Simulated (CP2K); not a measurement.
# PM6 run of BH5Se (SMILES [BH3-][SeH2+])

What is the energy difference between two shapes of BH5Se at PM6? 

The results are computed with CP2K 2026.2.

2 further runs of the same task are left out: 2 set aside as unsound or not needed.

## 1. Starting point

The species is BH5Se (7 atoms), meant as a singlet with charge 0. SMILES: `[BH3-][SeH2+]`. The coordinates come from a PBE0-D4/def2-TZVP relaxation.

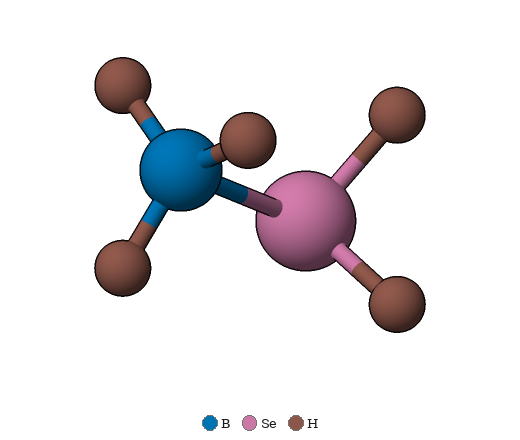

Viewed from a chosen angle; boron blue, selenium pink, hydrogen brown.

## 2. Energy and gradient at PM6

molecule.xyz

```xyz
7

B     -0.679900    -0.426500    -0.478400
Se     0.992100     0.776300     0.041100
H     -0.999200    -0.994400     0.530800
H     -0.181600    -1.101500    -1.345700
H     -1.429200     0.430800    -0.878100
H      0.533300     1.417400     1.284200
H      1.825700    -0.170000     0.800300
```

mol.inp

```
&GLOBAL
 PROJECT_NAME mol
 RUN_TYPE ENERGY_FORCE
 PRINT_LEVEL MEDIUM
&END GLOBAL

&FORCE_EVAL
 METHOD QUICKSTEP
 &DFT
  CHARGE 0
  MULTIPLICITY 1
  &QS
   METHOD PM6
   EPS_DEFAULT 1.0E-10
   &SE
    &COULOMB
     CUTOFF [angstrom] 50
     RC_RANGE [angstrom] 0
    &END COULOMB
    &EXCHANGE
     CUTOFF [angstrom] 50
     RC_RANGE [angstrom] 0
    &END EXCHANGE
   &END SE
  &END QS
  &POISSON
   PERIODIC NONE
   POISSON_SOLVER ANALYTIC
  &END POISSON
  &SCF
   SCF_GUESS ATOMIC
   EPS_SCF 1.0E-07
   MAX_SCF 50
   &OT ON
    MINIMIZER DIIS
    PRECONDITIONER FULL_SINGLE_INVERSE
   &END OT
   &OUTER_SCF
    EPS_SCF 1.0E-07
    MAX_SCF 5
   &END OUTER_SCF
  &END SCF
  &PRINT
   &MOMENTS
    PERIODIC F
    REFERENCE COM
    MAX_MOMENT 1
   &END MOMENTS
   &MO_CUBES
    NLUMO 5
    NHOMO -1
    WRITE_CUBE F
   &END MO_CUBES
   &HIRSHFELD OFF
   &END HIRSHFELD
  &END PRINT
 &END DFT
 &SUBSYS
  &CELL
   ABC [angstrom] 11.3 10.5 10.6
   PERIODIC NONE
  &END CELL
  &TOPOLOGY
   COORD_FILE_NAME molecule.xyz
   COORD_FILE_FORMAT XYZ
   &CENTER_COORDINATES
   &END CENTER_COORDINATES
  &END TOPOLOGY
 &END SUBSYS
 &PRINT
  &FORCES ON
  &END FORCES
 &END PRINT
&END FORCE_EVAL
```

Launch:

```
$ OMP_NUM_THREADS=1 cp2k.psmp -i mol.inp > mol.out 2>&1
```

The program printed:

```text
CP2K| version string:                                       CP2K version 2026.2
[...]
 GLOBAL| Method name                                                        CP2K
[...]
 GLOBAL| Run type                                                   ENERGY_FORCE
[...]
                             - Atoms:                                          7
[...]
                             - Spherical basis functions:                     13
[...]
 Number of electrons:                                                         14
[...]
     1 OT DIIS     0.80E-01    0.0     0.29710543        -7.3278740882 -7.33E+00
[...]
     8 OT DIIS     0.80E-01    0.0     0.00000005        -9.7619365892 -2.56E-13
  *** SCF run converged in     8 steps ***
  Core-core repulsion energy [eV]:                            404.58845562006508
  Core Hamiltonian energy [eV]:                              -365.22377603342142
  Two-electron integral energy [eV]:                         -610.00096659857275
  Electronic energy [eV]:                                    -670.22425933270779
  Total energy [eV]:                                         -265.63580371264271
  Atomic reference energy [eV]:                               264.58180155305871
  Heat of formation [kcal/mol]:                               -24.30586914176070
[...]
 SE_DIPOLE| Moment [Debye]         -3.57608568      -2.14329765      -2.51948024
 SE_DIPOLE| Derivative [a.u.]       0.00000000       0.00000000       0.00000000
 *** WARNING in qs_scf_post_se.F:140 :: Printing of MO cube files not ***
 *** implemented for Semi-Empirical method.                           ***
 ENERGY| Total FORCE_EVAL ( QS ) energy [hartree]             -9.761936589220614
 FORCES| Atomic forces [hartree/bohr]
 FORCES|   Atom     x               y               z               |f|
 FORCES|      1  6.25965448E-02  4.38839509E-02  2.32509202E-02   7.99045297E-02
 FORCES|      2 -4.95485810E-02 -3.25911322E-02 -2.53837611E-02   6.45103023E-02
 FORCES|      3 -2.73761581E-03  6.63747865E-05 -7.52987559E-03   8.01236372E-03
 FORCES|      4 -4.37311393E-03  2.03896869E-03  5.81960223E-03   7.55971487E-03
 FORCES|      5  2.47121189E-03 -6.36688293E-03  3.25668298E-03   7.56637763E-03
 FORCES|      6 -3.33093003E-03 -4.58696600E-03 -3.58818511E-05   5.66891872E-03
 FORCES|      7 -5.07751598E-03 -2.44431329E-03  6.22313161E-04   5.66948936E-03
 FORCES| Sum     8.32667268E-17  2.77555756E-17  1.38777878E-17
 FORCES| Total atomic force                                       8.88611995E-17
[...]
```

Run time: 2.5 s. Hardware: 1 thread of Intel Xeon Platinum 8175M at 2.50GHz (Skylake/Cascade Lake), shared host; peak memory 0.19 GiB.

## 3. The distorted shape

molecule.xyz

```xyz
7

B     -0.711260    -0.439080    -0.464813
Se     1.005842     0.805079     0.067172
H     -0.982301    -0.996811     0.561930
H     -0.251434    -1.098712    -1.394086
H     -1.379331     0.453141    -0.853121
H      0.530189     1.354193     1.330619
H      1.794997    -0.189015     0.771133
```

molecule.inp

```
&GLOBAL
  PROJECT_NAME molecule
  RUN_TYPE ENERGY_FORCE
  PRINT_LEVEL MEDIUM
&END GLOBAL
&FORCE_EVAL
  METHOD QUICKSTEP
  &DFT
    &QS
      METHOD PM6
      EPS_DEFAULT 1.0E-10
      &SE
        &COULOMB
          CUTOFF [angstrom] 50
          RC_RANGE [angstrom] 0
        &END COULOMB
        &EXCHANGE
          CUTOFF [angstrom] 50
          RC_RANGE [angstrom] 0
        &END EXCHANGE
      &END SE
    &END QS
    &POISSON
      PERIODIC NONE
      POISSON_SOLVER ANALYTIC
    &END POISSON
    # self-consistent field
    &SCF
      SCF_GUESS ATOMIC
      EPS_SCF 1.0E-07
      MAX_SCF 50
      &OT
        MINIMIZER DIIS
        PRECONDITIONER FULL_SINGLE_INVERSE
      &END OT
      &OUTER_SCF
        EPS_SCF 1.0E-07
        MAX_SCF 5
      &END OUTER_SCF
    &END SCF
    &PRINT
      &MOMENTS
        PERIODIC F
        REFERENCE COM
        MAX_MOMENT 1
      &END MOMENTS
      &MO_CUBES
        NLUMO 5
        NHOMO -1
        WRITE_CUBE F
      &END MO_CUBES
      &HIRSHFELD OFF
      &END HIRSHFELD
    &END PRINT
  &END DFT
  &SUBSYS
    &CELL
      ABC 11.2 10.5 10.7
      PERIODIC NONE
    &END CELL
    &TOPOLOGY
      COORD_FILE_NAME molecule.xyz
      COORD_FILE_FORMAT XYZ
      &CENTER_COORDINATES
      &END CENTER_COORDINATES
    &END TOPOLOGY
  &END SUBSYS
  &PRINT
    &FORCES ON
    &END FORCES
  &END PRINT
&END FORCE_EVAL
```

Launch:

```
$ OMP_NUM_THREADS=1 cp2k.psmp -i molecule.inp -o molecule.out
```

The program printed:

```text
CP2K| version string:                                       CP2K version 2026.2
[...]
 GLOBAL| Method name                                                        CP2K
[...]
 GLOBAL| Run type                                                   ENERGY_FORCE
[...]
                             - Atoms:                                          7
[...]
                             - Spherical basis functions:                     13
[...]
 Number of electrons:                                                         14
[...]
     1 OT DIIS     0.80E-01    0.0     0.29933538        -7.3060340355 -7.31E+00
[...]
     8 OT DIIS     0.80E-01    0.0     0.00000005        -9.7525549007 -2.13E-13
  *** SCF run converged in     8 steps ***
  Core-core repulsion energy [eV]:                            403.84959718541251
  Core Hamiltonian energy [eV]:                              -365.26192971758536
  Two-electron integral energy [eV]:                         -607.93636490525250
  Electronic energy [eV]:                                    -669.23011217021156
  Total energy [eV]:                                         -265.38051498479905
  Atomic reference energy [eV]:                               264.58180155305871
  Heat of formation [kcal/mol]:                               -18.41877075594449
[...]
 SE_DIPOLE| Moment [Debye]         -3.42442455      -1.98157916      -2.40756071
 SE_DIPOLE| Derivative [a.u.]       0.00000000       0.00000000       0.00000000
 *** WARNING in qs_scf_post_se.F:140 :: Printing of MO cube files not ***
 *** implemented for Semi-Empirical method.                           ***
 ENERGY| Total FORCE_EVAL ( QS ) energy [hartree]             -9.752554900689475
 FORCES| Atomic forces [hartree/bohr]
 FORCES|   Atom     x               y               z               |f|
 FORCES|      1  7.16889656E-02  3.06136505E-02  1.16000582E-02   7.88103086E-02
 FORCES|      2 -4.94993941E-02 -3.19939051E-02 -3.09150093E-02   6.65547727E-02
 FORCES|      3 -3.28113002E-03  3.56473115E-04 -7.83426846E-03   8.50109697E-03
 FORCES|      4 -6.29902053E-03  6.86333203E-03  1.72227786E-02   1.95807836E-02
 FORCES|      5 -9.63542548E-03  2.42457435E-03  6.72155337E-04   9.95850279E-03
 FORCES|      6 -4.73299650E-03 -1.55323940E-03  4.84957142E-03   6.95213287E-03
 FORCES|      7  1.75900096E-03 -6.71088548E-03  4.40471420E-03   8.21775977E-03
 FORCES| Sum    -3.81639165E-17 -1.94289029E-16  0.00000000E+00
 FORCES| Total atomic force                                       1.98001797E-16
[...]
```

It took 2.4 s on 1 thread of Intel Xeon Platinum 8175M at 2.50GHz (Skylake/Cascade Lake), shared host; peak memory 0.18 GiB.

## 4. Outcome

Level: PM6.

| quantity | value |
| --- | --- |
| first shape: total energy | -9.76194 Eh |
| first shape: dipole moment | 4.87 D |
| first shape: heat of formation at this unrelaxed shape | -24.3 kcal/mol |
| first shape: largest force on an atom | 4.109 eV/Å |
| distorted shape: total energy | -9.75255 Eh |
| distorted shape: dipole moment | 4.63 D |
| distorted shape: heat of formation at this unrelaxed shape | -18.4 kcal/mol |
| distorted shape: largest force on an atom | 4.053 eV/Å |
| energy change with the atoms displaced | 0.255 eV |

**Reading.** With the atoms displaced the energy rises by 0.26 eV (5.9 kcal/mol). The first shape isn't relaxed at this level, so the change isn't measured from a minimum. The largest force (first shape) is 4.11 eV/Å: the shape isn't a stationary point for this species at this level.
